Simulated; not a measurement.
**BeCl2 (model cell, started as fluorite): a soft mode frozen in**

Wanted: the energy along a soft mode of BeCl2 (model cell, started as fluorite) and the structure at the end.

Main program and level: unnamed code; DFT PBEsol, scalar-relativistic, plane waves, PAW; PAW set soft_1.

The structure was built from a prototype and need not be the compound's stable phase.

## 1. Set-up

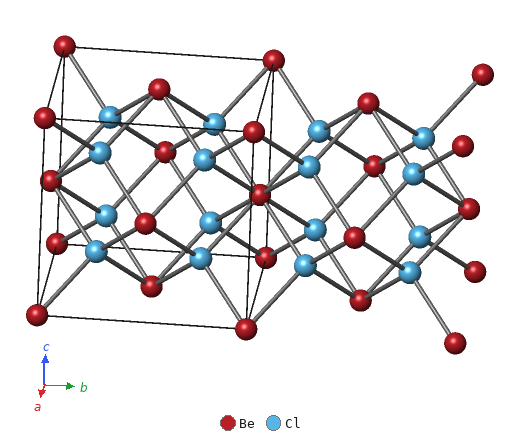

Start, viewed slightly off an axis; beryllium red, chlorine blue. 1×2×1 cells are drawn. This picture shows the conventional cell, with its axes. Some periodic images of atoms are drawn too.

## 2. Response at finite wavevector

The cell comes from relaxations at this level that are not shown. Stability and thermal properties need the whole zone. Linear response on a 4×4×4 q mesh gives force constants as far as a supercell of that size would, and the tensors from the zone-centre run are typed in so that the long-range dipole term is interpolated apart.

File input.yaml:

```yaml
crystal:
  lattice:
    - [0.0, 2.960324773, 2.960324773]
    - [2.960324773, 0.0, 2.960324773]
    - [2.960324773, 2.960324773, 0.0]
  atoms:
    - { symbol: Be, position: [0.0, 0.0, 0.0] }
    - { symbol: Cl, position: [0.25, 0.25, 0.25] }
    - { symbol: Cl, position: [0.75, 0.75, 0.75] }
kpoints:
  mp_grid: { grid: [8, 8, 8] }
hamiltonian:
  xc: pbesol
  pseudopotentials: { kind: paw, paw: { folder: soft_1 }, xc_functional: pbe }
scf:
  occupations: { method: fixed }
output:
  eigenvalues: true
phonons:
  method: dfpt
  qmesh: [4, 4, 4]
  temperatures: { t_max: 1000, t_step: 50 }
  qpath:
    path:
      - [[0.0, 0.0, 0.0], [0.5, 0.0, 0.5], [0.625, 0.25, 0.625]]
      - [[0.375, 0.375, 0.75], [0.0, 0.0, 0.0], [0.5, 0.5, 0.5], [0.5, 0.25, 0.75], [0.5, 0.0, 0.5]]
    npoints: 10
  non_analytic_term:
    high_frequency_dielectric_tensor: [[4.5976, 0.0, 0.0], [0.0, 4.5976, 0.0], [0.0, 0.0, 4.5976]]
    born_effective_charges:
      - { species: Be, tensor: [[2.9149, 0.0, 0.0], [0.0, 2.9149, 0.0], [0.0, 0.0, 2.9149]] }
      - { species: Cl, tensor: [[-1.4575, 0.0, 0.0], [0.0, -1.4575, 0.0], [0.0, 0.0, -1.4575]] }
      - { species: Cl, tensor: [[-1.4575, 0.0, 0.0], [0.0, -1.4575, 0.0], [0.0, 0.0, -1.4575]] }
    source: "zone-centre run at this cell"
```

Run with:

```
dft run input.yaml --threads 4 --pin off --max-ram 10240MiB --backend cpu --events-out ev --progress --plain --runs-dir out
```

Numbers of over 12 decimals in the logs are rounded to 6 here.

The program printed:

```text
Warning: phonons: the dynamical matrix that this run interpolates holds no multipole term above the dipole-dipole one, and a site of this crystal is no centre of inversion, so its interpolated transverse optical and acoustic branches and sound speeds can stay off near Gamma, and the density of states and the thermodynamics with them. What a run solves at a wave vector of phonons.qpoints, Gamma apart, where the deck admits one, is free of this, and under fd what a larger phonons.supercell samples
Engine: dft, x86_64-unknown-linux-gnu
Pseudopotentials: kind: paw
Pseudopotential: Be, paw, valence charge 2, recommended cutoff 420 eV (normal), soft_1/Be.paw
Pseudopotential: Cl, paw, valence charge 7, recommended cutoff 420 eV (normal), soft_1/Cl.paw
Functional definition: PBEsol
  exchange = pbesol_x
  correlation = pbesol_c
Crystal: 3 atoms, lattice volume = 51.886 Å³
Basis set: ecut = 420 eV, 965 PW (Γ), exchange–correlation on 60×60×60 points (8 copies of the dense FFT grid, shifted against one another)
Bands: 12, of which v1, the nominal top of the filled ones, is band 8 counted from 1 (7 counted from 0)
Symmetry: 48 space group operations
k-points: 29 of 512
Non-local potential: Be, projectors of the file, l = 0: 2, l = 1: 2, l = 2: 1
Non-local potential: Cl, projectors of the file, l = 0: 2, l = 1: 2, l = 2: 1
PAW form: soft (Blöchl's): semilocal exchange-correlation on the pseudo side does not see the compensation charge
PAW frozen core: Be, regenerated for the run's functional, and the local potential with it (the file was generated under x = pbe(κ = 0.804, μ = 0.219515), c = pbe(β = 0.066725))
PAW frozen core: Cl, regenerated for the run's functional, and the local potential with it (the file was generated under x = pbe(κ = 0.804, μ = 0.219515), c = pbe(β = 0.066725))
PAW one-centre angular grid: Be, 110 points (default); XC on 64 Gauss nodes
PAW one-centre angular grid: Cl, 110 points (default); XC on 64 Gauss nodes
Initial density: superposition of atomic densities (chi_scale 0.1, normalization cell, long waves kept (reshape's long-wave potential 0.00 eV rms))
Initial wavefunctions: pseudopotential atomic-orbital guess
Functional: x = pbesol(κ = 0.804, μ = 0.123457), c = pbesol(β = 0.046)
SCF iter   1: F=—  HF=-2213.327184 eV  |F-HF|=—  |Δ(HF+E_count)|=         —  Δρ=2.76e-2  dr2=5.98e-1  ethr=3.10e-3  ⟨swp⟩=5.3  Hψ=2081  notcnv=0  defer=24
preconditioner: auto → none  [insulator: Δε(μ)=2.437 eV  Ē_g=11.608 eV  n_scr=14 (ndim 8)  ℏωp=20.6 eV  f_vac=0.003  ε∞_Penn≈4.2]
SCF iter   2: F=—  HF=-2213.160932 eV  |F-HF|=—  |Δ(HF+E_count)|=   1.66e-1  Δρ=1.17e-2  dr2=4.49e-2  ethr=3.10e-3  ⟨swp⟩=2.8  Hψ=854  notcnv=0  defer=43
SCF iter   3: F=—  HF=-2213.155064 eV  |F-HF|=—  |Δ(HF+E_count)|=   5.87e-3  Δρ=4.81e-3  dr2=7.97e-3  ethr=2.81e-4  ⟨swp⟩=2.9  Hψ=599  notcnv=0  defer=51
SCF iter   4: F=—  HF=-2213.155139 eV  |F-HF|=—  |Δ(HF+E_count)|=   7.48e-5  Δρ=9.87e-4  dr2=3.68e-4  ethr=4.98e-5  ⟨swp⟩=2.0  Hψ=417  notcnv=0  defer=51
SCF iter   5: F=—  HF=-2213.155217 eV  |F-HF|=—  |Δ(HF+E_count)|=   7.82e-5  Δρ=1.00e-4  dr2=2.47e-6  ethr=2.30e-6  ⟨swp⟩=3.0  Hψ=642  notcnv=0  defer=52
SCF iter   6: F=—  HF=-2213.155224 eV  |F-HF|=—  |Δ(HF+E_count)|=   7.37e-6  Δρ=2.53e-5  dr2=2.06e-7  ethr=1.55e-8  ⟨swp⟩=2.3  Hψ=553  notcnv=0
SCF iter   7: F=—  HF=-2213.155219 eV  |F-HF|=—  |Δ(HF+E_count)|=   5.70e-6  Δρ=8.63e-6  dr2=1.62e-8  ethr=1.29e-9  ⟨swp⟩=1.8  Hψ=483  notcnv=0
SCF iter   8: F=—  HF=-2213.155219 eV  |F-HF|=—  |Δ(HF+E_count)|=   4.23e-9  Δρ=2.98e-7  dr2=2.14e-11  ethr=1.01e-10  ⟨swp⟩=1.6  Hψ=451  notcnv=0
SCF iter   9: F=-2213.155219 eV  HF=-2213.155219 eV  |F-HF|=4.55e-13  |Δ(HF+E_count)|=  7.28e-11  Δρ=1.12e-7  dr2=2.90e-12  ethr=1.00e-12  ⟨swp⟩=7.5  Hψ=2118  notcnv=0
SCF 1 converged in 9 iterations: F = -2213.155219 eV  dr2 = 2.90e-12
  greatest PAW one-centre occupation: 0.909 electrons in one spin orbital (limit 2), on the Cl atom at site 2 (counted from 0), in its partial waves of l = 0
NSCF: frozen V_eff on 29 k-points
NSCF: frozen V_eff on 59 k-points
DFPT response loops at q = (0, 0, 0) (fractional): preconditioner auto → none (the input reference at scf.mixing.eps_inf says where Resta's filter doesn't serve); β = 0.50; Broyden in place of MSR1
NSCF: frozen V_eff on 576 k-points
DFPT response loops at q = (0, 0, 0.25) (fractional): mixed as the last ones told, above
NSCF: frozen V_eff on 300 k-points
DFPT response loops at q = (0, 0, -0.5) (fractional): preconditioner auto → Resta (q_TF=auto, 2.243 Å⁻¹)  ε∞=5.6 (no band partly filled); β = 1.00, the filter's whole step (`scf.mixing.beta` (0.50) is not read by the response loops at its default; to damp them type it under 1.00, their step now; it binds the ground state too); Broyden in place of MSR1
NSCF: frozen V_eff on 328 k-points
DFPT response loops at q = (0, 0.25, 0.25) (fractional): preconditioner auto → none (the input reference at scf.mixing.eps_inf says where Resta's filter doesn't serve); β = 0.50; Broyden in place of MSR1
NSCF: frozen V_eff on 1024 k-points
DFPT response loops at q = (0, 0.25, -0.5) (fractional): preconditioner auto → Resta (q_TF=auto, 2.243 Å⁻¹)  ε∞=5.6 (no band partly filled); β = 1.00, the filter's whole step (`scf.mixing.beta` (0.50) is not read by the response loops at its default; to damp them type it under 1.00, their step now; it binds the ground state too); Broyden in place of MSR1
NSCF: frozen V_eff on 576 k-points
DFPT response loops at q = (0, 0.25, -0.25) (fractional): mixed as the last ones told, above
NSCF: frozen V_eff on 190 k-points
DFPT response loops at q = (0, -0.5, -0.5) (fractional): mixed as the last ones told, above
NSCF: frozen V_eff on 328 k-points
DFPT response loops at q = (0.25, -0.5, -0.25) (fractional): mixed as the last ones told, above
SCF converged after 9 iterations
Free energy (F): -2213.155219 eV
Harris-Foulkes:  -2213.155219 eV  (|F-HF|=4.55e-13)
Internal energy: -2213.155219 eV  (E = F + TS)
E sigma→0 (E₀):  -2213.155219 eV
Fermi energy:    5.029420 eV
--- Per-component energies (eV) ---
  E_band       = -17.191855
  E_kinetic    = 322.571150
  E_local      = -408.778625  (includes V_loc(G=0)·N_el)
  E_nonlocal   = 66.370954
  E_hartree    = 130.555463
  E_xc         = -231.725889
  E_vxc        = -251.308996  (∫ρ·V_xc dr)
  E_paw        = -1339.142650  (= ΣΔE_a)
  E_vpaw       = -7.157497  (= ΣTr[D̂ρ^β])
  E_aug_tail   = 0.000248  (compensation charges beyond the density's cutoff)
  E_ewald      = -753.172265
  E_core_change = 0.166396  (= ΣΔE_core)
  E_smearing   = -0.000000  (= −TS)
  E_closure    = -0.000000  (closes the sum)
  Σ components = -2213.155219   (vs F -2213.155219, Δ=0.00e0)
--- Band table (eV; the first three rows and the last of 29) ---
  k-point 0: bands = [... 4 lower, 1.1868, 3.4621, 3.4621, 3.4621, 6.9798, 8.4281, 8.4281, 8.4281]
  k-point 1: bands = [... 4 lower, 1.1977, 3.0875, 3.2820, 3.2820, 7.5430, 8.6726, 8.6726, 8.6805]
  k-point 2: bands = [... 4 lower, 1.2542, 2.4016, 2.8438, 2.8438, 8.3687, 9.3563, 9.3563, 9.7560]
  k-point 28: bands = [... 4 lower, 1.7273, 1.7273, 4.6729, 4.7847, 8.2719, 10.2668, 11.3863, 11.3863]
--- Phonons (Γ-DFPT): 2 representative perturbations + reference (Σ response iterations 6) ---
  ASR residual: 8.246e-5 → 0.000e0 eV/Å²; symmetrization residual: 1.242e-7 eV/Å²
  ASR residual per site (eV/Å²): 7.22e-5 8.25e-5 8.25e-5
  Γ frequencies (cm⁻¹): -291.76 -291.76 -291.76 0.00 0.00 0.00 219.28 219.28 219.28
--- Phonons (arbitrary-q DFPT): 8 irreducible q on the 4×4×4 mesh ---
  q = [0.0000, 0.0000, 0.0000] (star 1, of the zone-centre solve; hermiticity 6.60e-8, symmetrization 1.50e-13): -291.76 -291.76 -291.76 -0.00 0.00 0.00 219.28 219.28 219.28
  q = [0.0000, 0.0000, 0.2500] (star 8, 2 solved perturbations on 288 of 512 k-point pairs; hermiticity 6.16e-8, symmetrization 2.72e-13): -310.46 -310.46 -123.29 107.46 107.46 195.14 216.82 216.82 320.77
  q = [0.0000, 0.0000, -0.5000] (star 4, 2 solved perturbations on 150 of 512 k-point pairs; hermiticity 5.41e-8, symmetrization 3.50e-13): -326.71 -326.71 -221.96 166.56 166.56 193.12 200.97 200.97 292.03
  q = [0.0000, 0.2500, 0.2500] (star 6, 4 solved perturbations in 528 linear systems a pass and spin channel, the states on 164 of 512 k-point pairs; hermiticity 1.64e-7, symmetrization 2.07e-14): -323.62 -323.62 -131.08 -131.08 -54.13 227.84 263.30 263.30 381.90
  q = [0.0000, 0.2500, -0.5000] (star 24, 4 solved perturbations in 1600 linear systems a pass and spin channel, the states on 512 of 512 k-point pairs; hermiticity 4.53e-8, symmetrization 1.13e-13): -330.11 -308.21 -209.68 -170.25 -118.27 236.56 264.21 273.74 301.52
  q = [0.0000, 0.2500, -0.2500] (star 12, 4 solved perturbations in 904 linear systems a pass and spin channel, the states on 288 of 512 k-point pairs; hermiticity 4.41e-8, symmetrization 1.43e-13): -316.68 -311.32 -182.46 -140.36 112.48 198.19 220.13 246.90 303.59
  q = [0.0000, -0.5000, -0.5000] (star 3, 4 solved perturbations in 308 linear systems a pass and spin channel, the states on 95 of 512 k-point pairs; hermiticity 5.66e-8, symmetrization 7.10e-14): -333.81 -333.81 -271.46 -197.88 -197.88 286.23 286.23 311.55 383.43
  q = [0.2500, -0.5000, -0.2500] (star 6, 4 solved perturbations in 502 linear systems a pass and spin channel, the states on 164 of 512 k-point pairs; hermiticity 7.99e-8, symmetrization 4.95e-14): -328.64 -236.04 -228.92 -225.76 -225.76 237.15 237.15 295.52 305.48
  sum rule: each row above includes the acoustic sum rule's correction from the zone centre's row sums; it moved no ω² by more than (1.48 cm⁻¹)²
  mesh force constants: q→R imaginary residual 1.98e-17; ASR residual 8.246e-5 → 0.000e0 eV/Å²; symmetrization residual 6.661e-15 eV/Å²
  interpolated dispersion: 63 rows × 9 modes
  density of states and harmonic sums: on the 20×20×20 q-mesh, interpolated from the force constants of a 4×4×4 supercell (with the dipole–dipole term of supplied tensors)
  largest difference from the sums on the solved wave vectors: F 2.28e-2 eV, S 2.85e-5 and C_V 7.93e-6 eV/K
  zero-point energy: 0.068550 eV/cell   skipped modes (ω ≤ 0): 1105, of them read as no rigid motion or as one in doubt: 1102 (4.387e0 modes/cell left out, lowest -333.96 cm⁻¹)   left out of the sums: 4.87e-1 of the cell's modes: C_V's classical limit lies that fraction below 3 k_B per atom; for a crystal, a wire or a layer, F and S can be off by more, and a phonons.interpolated_qmesh denser along its periods is the remedy for the sampling
```

It took 41 s on 4 threads of Intel Xeon Platinum 8488C (Sapphire Rapids), shared host; peak memory 1.1 GiB.

This step gave:

```
gap on the k-mesh                                       : 1.900 eV
volume per atom                                         : 17.30 Å³
sum-rule residual before enforcement                    : 8.25e-5 eV/Å²
lowest frequency on the path                            : -334.0 cm⁻¹
point group                                             : m-3m
highest frequency on the path or at a solved wavevector : 383.4 cm⁻¹
highest optical mode at the zone centre (no LO-TO term) : 219.3 cm⁻¹
lowest optical zone-centre mode                         : -291.8 cm⁻¹
lowest mode on the q mesh (acoustic modes at Γ apart)   : -333.8 cm⁻¹
```

Frequencies (cm⁻¹) solved at each irreducible wavevector; negative means imaginary. Frequencies by wavevector, by row:

| q in reciprocal lattice units | star | mode 1 | mode 2 | mode 3 | mode 4 | mode 5 | mode 6 | mode 7 | mode 8 | mode 9 |
| --- | --- | --- | --- | --- | --- | --- | --- | --- | --- | --- |
| 0 0 0 | 1 | -291.8 | -291.8 | -291.8 | 0 | 0 | 0 | 219.3 | 219.3 | 219.3 |
| 0 0 0.25 | 8 | -310.5 | -310.5 | -123.3 | 107.5 | 107.5 | 195.1 | 216.8 | 216.8 | 320.8 |
| 0 0 -0.5 | 4 | -326.7 | -326.7 | -222 | 166.6 | 166.6 | 193.1 | 201 | 201 | 292 |
| 0 0.25 0.25 | 6 | -323.6 | -323.6 | -131.1 | -131.1 | -54.1 | 227.8 | 263.3 | 263.3 | 381.9 |
| 0 0.25 -0.5 | 24 | -330.1 | -308.2 | -209.7 | -170.2 | -118.3 | 236.6 | 264.2 | 273.7 | 301.5 |
| 0 0.25 -0.25 | 12 | -316.7 | -311.3 | -182.5 | -140.4 | 112.5 | 198.2 | 220.1 | 246.9 | 303.6 |
| 0 -0.5 -0.5 | 3 | -333.8 | -333.8 | -271.5 | -197.9 | -197.9 | 286.2 | 286.2 | 311.6 | 383.4 |
| 0.25 -0.5 -0.25 | 6 | -328.6 | -236 | -228.9 | -225.8 | -225.8 | 237.2 | 237.2 | 295.5 | 305.5 |

Interpolated from a 4×4×4 q mesh, with the LO-TO term (at Γ the limit along the path; where Γ stands inside the path, tables give the limit on arrival). The phonon branches at the labelled points (cm⁻¹):

| point | branch 1 | branch 2 | branch 3 | branch 4 | branch 5 | branch 6 | branch 7 | branch 8 | branch 9 |
| --- | --- | --- | --- | --- | --- | --- | --- | --- | --- |
| Γ | -292 | -292 | 0 | 0 | 0 | 219 | 219 | 219 | 366 |
| X | -334 | -334 | -272 | -198 | -198 | 286 | 286 | 312 | 383 |
| U | -333 | -284 | -248 | -228 | -147 | 262 | 270 | 274 | 308 |
| jump to K | -333 | -284 | -248 | -228 | -147 | 262 | 270 | 274 | 308 |
| Γ | -292 | -292 | 0 | 0 | 0 | 219 | 219 | 219 | 366 |
| L | -327 | -327 | -222 | 167 | 167 | 193 | 201 | 201 | 292 |
| W | -329 | -236 | -229 | -226 | -226 | 237 | 237 | 296 | 306 |
| X | -334 | -334 | -272 | -198 | -198 | 286 | 286 | 312 | 383 |

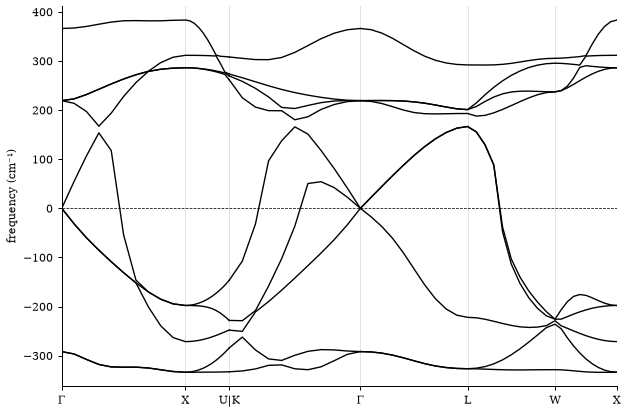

Phonon branches along the path.

Symmetry leaves 8 wavevectors to solve. The lowest mode among them, the acoustic zeros apart, lies at q = (0, -0.5, -0.5) and is imaginary, 333.8i cm⁻¹, so the energy falls along it.

## 3. The mode frozen in, largest atomic shift 0 Å

The mode followed lies at q = (0, -0.5, -0.5) with frequency 333.8i cm⁻¹ and is 2-fold degenerate, the softest among the wavevectors solved. At small amplitude the distorted cell has space group no. 11 by a symmetry search on the positions. The undistorted cell that holds it gives the zero of energy on the same k mesh.

System of this step: BeCl2 (model cell, started as fluorite). The structure is cubic, space group Fm-3m (No. 225). The conventional cell has a = 5.921 Å, b = 5.921 Å, c = 5.921 Å, α = 90.00°, β = 90.00°, γ = 90.00°. Nearest to Be lie 8 Cl at 2.56 Å. Nearest to Cl lie 4 Be at 2.56 Å. Farther neighbours and most contacts between anions are not listed.

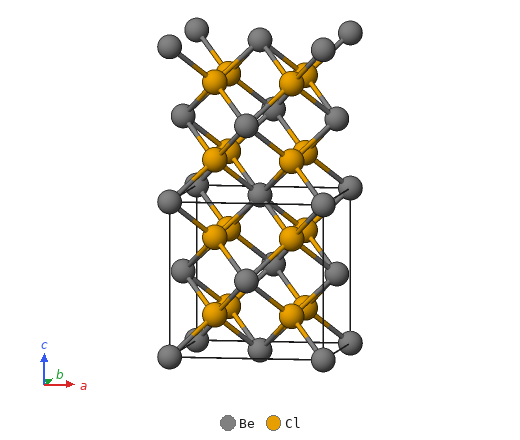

The cell of this step (beryllium grey, chlorine orange). 1×1×2 conventional cells are drawn. Some periodic images of atoms are drawn too.

File input.yaml:

```yaml
crystal:
  lattice:
    - [0.0, -2.960324773, -2.960324773]
    - [0.0, 2.960324773, -2.960324773]
    - [5.920649546, 0.0, 0.0]
  atoms:
    - { symbol: Be, position: [0.5, 0.5, 0.5] }
    - { symbol: Be, position: [0.0, 0.0, 0.0] }
    - { symbol: Cl, position: [0.0, 0.5, 0.75] }
    - { symbol: Cl, position: [0.5, 0.0, 0.25] }
    - { symbol: Cl, position: [0.0, 0.5, 0.25] }
    - { symbol: Cl, position: [0.5, 0.0, 0.75] }
kpoints:
  mp_grid: { grid: [6, 6, 4] }
hamiltonian:
  xc: pbesol
  pseudopotentials: { kind: paw, paw: { folder: soft_1 }, xc_functional: pbe }
scf:
  occupations: { method: gaussian, width: 0.02 }
output:
  forces: true
  stress: true
  eigenvalues: true
```

The program printed:

```text
[...]
Crystal: 6 atoms, lattice volume = 103.771 Å³
Basis set: ecut = 420 eV, 1963 PW (Γ), exchange–correlation on 60×60×80 points (8 copies of the dense FFT grid, shifted against one another)
Bands: 22, of which v1, the nominal top of the filled ones, is band 16 counted from 1 (15 counted from 0)
Symmetry: 32 space group operations
[...]
k-points: 30 of 144
[...]
k-point 0: bands = [... 12 lower, 3.4624, 4.4561, 4.4561, 5.0298, 6.9294, 6.9798, 8.4280, 8.4281, ... 1 higher]
  k-point 1: bands = [... 12 lower, 3.6256, 4.3104, 4.3104, 4.3207, 7.0693, 7.5200, 8.3035, 8.9873, ... 1 higher]
  k-point 2: bands = [... 12 lower, 3.9721, 3.9721, 3.9721, 3.9721, 7.4310, 7.4310, 8.8214, 8.8214, ... 1 higher]
  k-point 29: bands = [... 12 lower, 4.6732, 4.6732, 4.7850, 4.7850, 8.2719, 8.2719, 10.2668, 10.2668, ... 1 higher]
[key lines of the parts left out:]
SCF converged after 7 iterations
Free energy (F): -4426.309328 eV
Fermi energy:    5.979582 eV
P = ⅓ Tr σ = -0.0046 GPa (-0.046 kbar)
```

The job ended after 1.1 s (4 threads; peak memory 0.52 GiB).

This step gave:

| Property | Result |
| --- | --- |
| pressure | -0.004605 GPa |
| energy from the undistorted cell | 0 meV/atom |

At this level the gap is 1.90 eV on the k-mesh of the self-consistent run, which can miss the band edges.

## 4. The mode frozen in, largest atomic shift 0.6 Å

The atoms are moved along the unstable eigenvector, the largest shift by 0.6 Å, with the cell fixed.

input.yaml, the sections that differ from step 3:

```yaml
crystal:
  lattice:
    - [0.0, -2.960324773, -2.960324773]
    - [0.0, 2.960324773, -2.960324773]
    - [5.920649546, 0.0, 0.0]
  atoms:
    - { symbol: Be, position: [0.638518823, 0.463227442, 0.5] }
    - { symbol: Be, position: [-0.138518823, 0.036772558, 0.0] }
    - { symbol: Cl, position: [-0.0102985809, 0.4972660383, 0.75] }
    - { symbol: Cl, position: [0.5102985809, 0.0027339617, 0.25] }
    - { symbol: Cl, position: [-0.0102985809, 0.4972660383, 0.25] }
    - { symbol: Cl, position: [0.5102985809, 0.0027339617, 0.75] }
# kpoints, hamiltonian, scf, output: as in step 3
```

The program printed:

```text
[...]
Crystal: 6 atoms, lattice volume = 103.771 Å³
Basis set: ecut = 420 eV, 1963 PW (Γ), exchange–correlation on 60×60×80 points (8 copies of the dense FFT grid, shifted against one another)
Bands: 22, of which v1, the nominal top of the filled ones, is band 16 counted from 1 (15 counted from 0)
Symmetry: 4 space group operations
[...]
k-points: 60 of 144
[...]
k-point 0: bands = [... 12 lower, 3.6436, 4.3224, 4.4223, 4.6834, 6.7401, 7.2204, 8.1442, 9.4369, ... 1 higher]
  k-point 1: bands = [... 12 lower, 3.7378, 3.9422, 4.0492, 4.2886, 6.9478, 7.5176, 8.7350, 9.2353, ... 1 higher]
  k-point 2: bands = [... 12 lower, 3.7282, 3.7282, 4.0102, 4.0102, 7.3727, 7.3727, 9.4824, 9.4824, ... 1 higher]
  k-point 59: bands = [... 12 lower, 4.4639, 4.4639, 4.6165, 4.6165, 8.3602, 8.3602, 9.8294, 9.8294, ... 1 higher]
[key lines of the parts left out:]
SCF converged after 8 iterations
Free energy (F): -4427.306796 eV
Fermi energy:    5.860256 eV
P = ⅓ Tr σ = 4.7230 GPa (47.230 kbar)
```

Elapsed: 2 s, on 4 threads; peak memory 0.55 GiB.

This step gave:

| Quantity | Value |
| --- | --- |
| pressure | 4.723 GPa |
| gap on the k-mesh | 1.760 eV |
| energy from the undistorted cell | -166.2 meV/atom |

The energy, extrapolated to zero smearing, is -166.25 meV/atom against the undistorted cell.

The run ends at a pressure of 4.72 GPa, with forces up to 1.1 eV/Å.

(Part 1 of 3 ends here.)

[Logs are printed without paths, hosts, clocks, repeated set-up lines and the standing remarks that a program may print on its own settings, such as how far it seeks lower states.]

[Hosts, paths, dates, database ids (printed as entryN), source tags and the programs' standing remarks are cut or masked in the printed files.]
